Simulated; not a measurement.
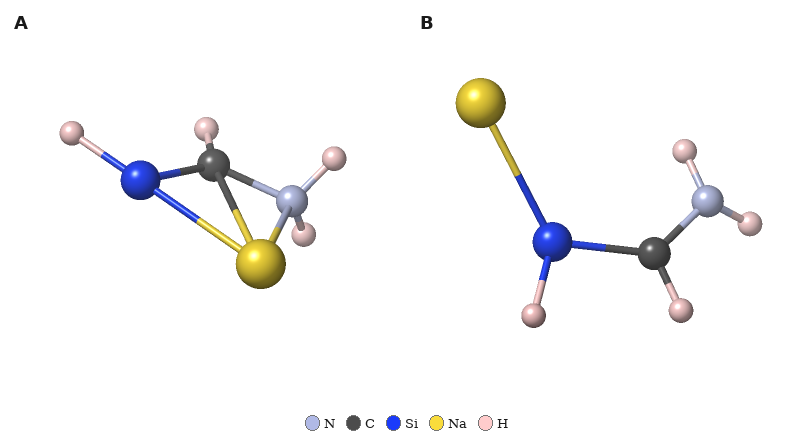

2 stationary structures of one formula. Geometries: PBE0-D4/def2-TZVP. Electronic energies: PBE-D4/def2-TZVPP, without zero-point energy. No frequency run is at hand to confirm each as a minimum. Each is one conformer, not always the lowest.

Question: Which structure is the most stable?

Answer: A is lowest (Cs); B lies 0.204 eV above it (C1).

Cost: two timed runs behind this (PBE-D4/def2-TZVPP; inputs of 8 atoms) took 2.6 s of wall time each, on 2 threads of Arm Neoverse V2. The hosts were shared, so the times are rough. The program was a development build.
